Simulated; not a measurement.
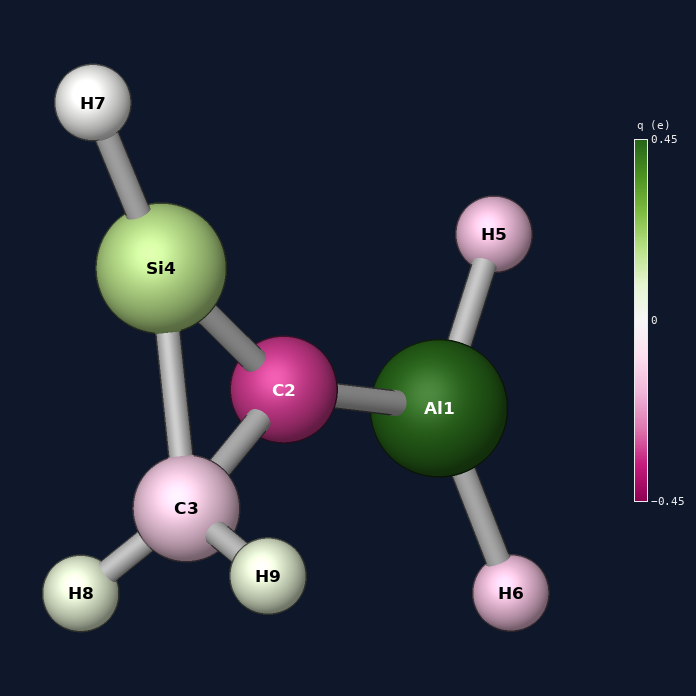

Atoms are coloured by their Mulliken charges. The computed structure is the end point of a PBE-D4/def2-SVP optimisation. No frequency run is at hand to confirm it as a minimum. Method: RKS PBE-D4/def2-SVP.

List the Mulliken charges.

```
atom  value (e)
 Al1       0.45
  C2      −0.33
  C3      −0.13
 Si4       0.18
  H5      −0.16
  H6      −0.15
  H7       0.00
  H8       0.07
  H9       0.07
```

Mulliken values depend strongly on the basis set and can even reverse the polarity of a bond.

The run behind this (9 atoms in its input) took 15 s (wall time) on 2 threads of AMD EPYC 7B13. The host was shared, so the time is rough. The program was a development build.
